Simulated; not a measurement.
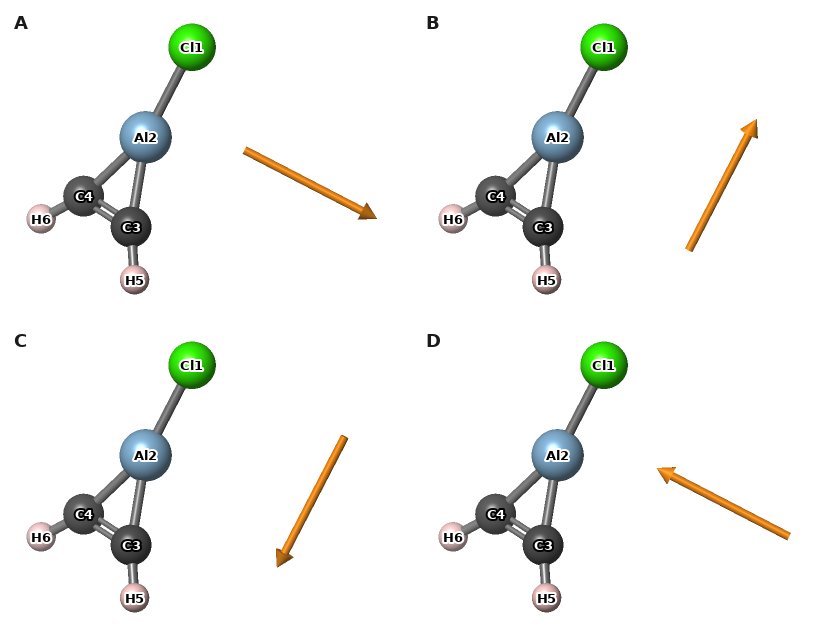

The same molecule four times, each with an arrow. The geometry was computed by an optimisation with PBE-D4/def2-SVP. No frequency run is at hand to confirm it as a minimum. Method: RKS PBE-D4/def2-SVP.

Which arrow points along the dipole moment, from the negative to the positive end?

C. The dipole moment is 0.33 D; it points from the side of Cl1 to the side of H5, H6 (the outermost atoms at the two ends).

Cost: the run behind this (6 atoms in its input) needed 10 s of wall time on 2 threads of Arm Neoverse V1. The host was shared, and the program was a development build.
